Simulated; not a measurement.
# Calculations on Ti12H

**1. Relaxation**

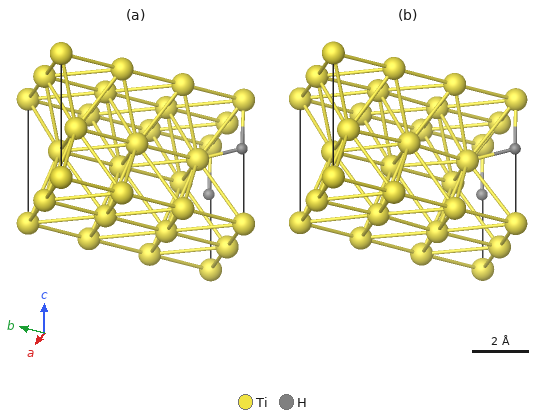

The structure of a defect cell of composition Ti12H before (left) and after (right) a relaxation, at one scale.

The picture is a ball-and-stick view of the cell of the calculation, seen from a free direction.

It is an interstitial H in hcp Ti. The run was meant to prepare an end point of a later path (interstitial hop) calculation, from a guessed geometry; whether the relaxed structure still is that end point isn't judged here.

The calculation used an electronic-structure code, DFT PBE-D3(BJ), scalar-relativistic, plane waves, PAW. Settings: plane-wave cutoff 420 eV; k-point mesh 3 × 2 × 4; occupations gaussian; smearing width 0.1 eV; no spin polarisation; atoms relaxed in a fixed cell; force threshold 0.03 eV/Å; at most 60 steps.

**Summarise the run.**

The largest move is that of a Ti atom, 0.10 Å roughly along [1 1 −1]. By element the largest moves are Ti 0.10 Å, H 0.05 Å. The lattice vectors keep their values. Near-neighbour distances that change, for instance: H–Ti 1.706 → 1.847 Å, Ti–Ti 2.950 → 3.076 Å, Ti–Ti 2.896 → 3.009 Å, Ti–Ti 2.950 → 3.033 Å. Among the angles between lasting bonds that change: Ti–H–Ti 103.6° → 106.6°, Ti–H–Ti 115.5° → 112.8°. After 3 geometry steps the energy has fallen by 0.130 eV per cell of the calculation. The largest force component goes from 1.2 to 0.028 eV/Å.

Limits of the set-up: the periodic images lie only 4.7 Å apart, so the values are limited by the cell's size.

**2. Relaxation**

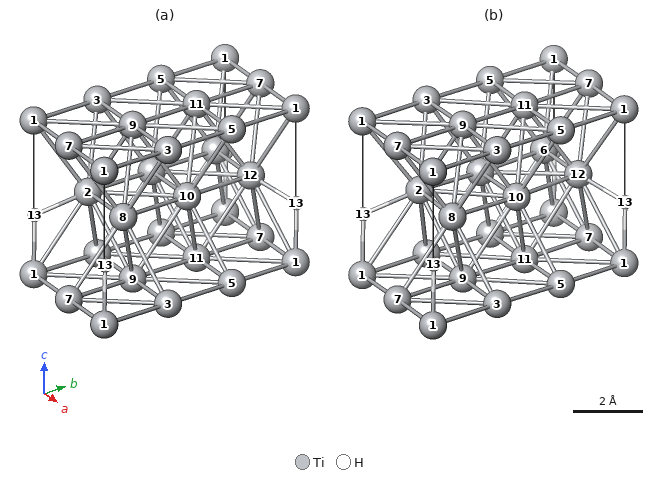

The structure of a defect cell of composition Ti12H before (left) and after (right) a relaxation, at one scale.

A ball-and-stick model of the cell of the calculation, seen slightly off an axis.

It is an interstitial H in hcp Ti. The run was meant to prepare an end point of a later path (interstitial hop) calculation, from a guessed geometry; whether the relaxed structure still is that end point isn't judged here.

The calculation used DFT PBE-D3(BJ), scalar-relativistic, plane waves, PAW. Set-up: plane-wave cutoff 420 eV; k-point mesh 3 × 2 × 4; occupations gaussian; smearing width 0.1 eV; no spin polarisation; atoms relaxed in a fixed cell; force threshold 0.03 eV/Å; at most 60 steps.

> Describe what moved and what it gained.

After 3 geometry steps the energy has fallen by 99.0 meV per cell of the calculation. The largest force component goes from 0.82 to 0.027 eV/Å. The largest move is that of a Ti atom, 0.090 Å along [1 1 1]. By element the largest moves are Ti 0.090 Å, H 0.033 Å. The cell stays as it was. Some distances before and after: Ti–Ti 2.950 → 3.068 Å, Ti–Ti 2.896 → 3.007 Å, H–Ti 1.763 → 1.848 Å, Ti–Ti 2.950 → 3.030 Å.

Limits of the set-up: the periodic images lie only 4.7 Å apart, so the values are limited by the cell's size.

**3. Path**

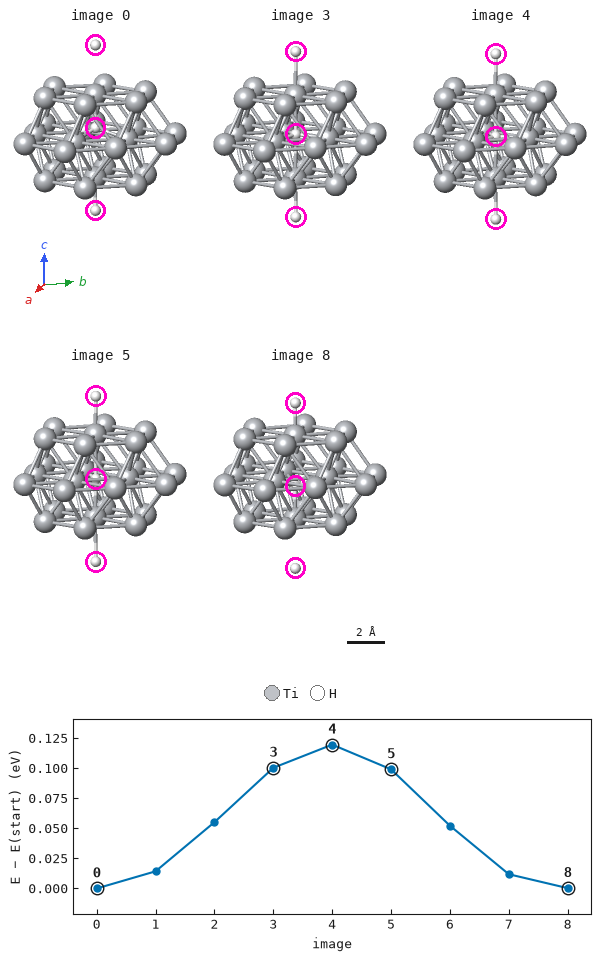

NEB run on Ti with an interstitial H (13 atoms in the cell). Images are numbered from 0 (start) to 8 (end). A ball-and-stick model of the atoms within 4.7 Å of the middle of the path, seen slightly off an axis. The moving atom is ringed, with any periodic copies. Bonds to atoms that aren't drawn are left out.

These are results of an electronic-structure code, DFT PBE-D3(BJ), scalar-relativistic, plane waves, PAW, not measurements.

Input
```yaml
crystal:
  lattice:
    - [5.9, 0.0, 0.0]
    - [-4.425, 7.664325, 0.0]
    - [0.0, 0.0, 4.6846]
  atoms:
    - { symbol: Ti, position: [-0.00154771, -0.00054039, 0.00350109] }
    - { symbol: Ti, position: [0.17644674, 0.23291386, 0.48705778] }
    - { symbol: Ti, position: [-0.00158982, 0.33442145, 0.00090728] }
    - { symbol: Ti, position: [0.16387563, 0.55467573, 0.50634801] }
    - { symbol: Ti, position: [0.00193113, 0.66671871, 0.00606322] }
    - { symbol: Ti, position: [0.17020884, 0.88530968, 0.49201391] }
    - { symbol: Ti, position: [0.49772144, -0.00168313, 0.00028868] }
    - { symbol: Ti, position: [0.66707196, 0.22323147, 0.49751386] }
    - { symbol: Ti, position: [0.5057316, 0.33790424, -0.00183117] }
    - { symbol: Ti, position: [0.6695189, 0.55793827, 0.50418333] }
    - { symbol: Ti, position: [0.49440777, 0.66360053, 0.01010554] }
    - { symbol: Ti, position: [0.65582629, 0.88482236, 0.49288071] }
    - { symbol: H, position: [0.00179363, 0.00335151, 0.60695296] }
basis:
  ecutwfc: 420.0
kpoints:
  mp_grid: { grid: [3, 2, 4] }
hamiltonian:
  xc: pbe
  dispersion: d3bj
scf:
  occupations: { method: gaussian, width: 0.1 }
  lower_state_search: "off"
neb:
  images: 7
  f_tol: 0.03
  initial_path: idpp
  max_iterations: 80
  final_atoms:
    - { symbol: Ti, position: [-0.00121891, -0.00105495, -0.00577253] }
    - { symbol: Ti, position: [0.17540778, 0.23179465, 0.51087479] }
    - { symbol: Ti, position: [-0.00084338, 0.33459998, -0.00167516] }
    - { symbol: Ti, position: [0.16444742, 0.55445468, 0.49399717] }
    - { symbol: Ti, position: [0.00155748, 0.66589943, -0.00607343] }
    - { symbol: Ti, position: [0.17026767, 0.8848135, 0.50680692] }
    - { symbol: Ti, position: [0.49867181, -0.00146884, -0.00107756] }
    - { symbol: Ti, position: [0.66725301, 0.22314604, 0.5023947] }
    - { symbol: Ti, position: [0.50515681, 0.33722966, 0.00088303] }
    - { symbol: Ti, position: [0.6687181, 0.55698956, 0.49617003] }
    - { symbol: Ti, position: [0.49502629, 0.66370836, -0.00955869] }
    - { symbol: Ti, position: [0.65645433, 0.88445944, 0.50630037] }
    - { symbol: H, position: [0.00166162, 0.00231391, 0.39009208] }
  order_check: true
```

Launched with:
```bash
dft run input.yaml --threads 4 --pin off --max-ram 10240MiB --backend cpu --events-out ev --progress --plain --runs-dir out
```

Q: Read off the barrier and say what moves.

A: The barrier is about 0.120 eV in both directions, with image 4 at the top; the ends have the same energy. The H atom travels furthest, 1.02 Å from end to end, along −c, on a straight line. At the highest image its nearest neighbour (Ti) is 1.81 Å away, against 1.85 Å at the start, and the surrounding atoms stand up to 0.07 Å off the mean of their end positions. The band converged in 4 iterations. The largest component of the band force went from 1.6 to 0.02 eV/Å. The climbing image converged on the top of the path. A check of its curvatures didn't confirm a first-order saddle.

Limits of the set-up: the periodic images lie only 4.7 Å apart, so the values are limited by the cell's size.

Cost: 6.4 min on 4 threads of Intel(R) Xeon(R) Platinum 8175M CPU @ 2.50GHz (Skylake/Cascade Lake) (shared host), peak memory 2.2 GiB.
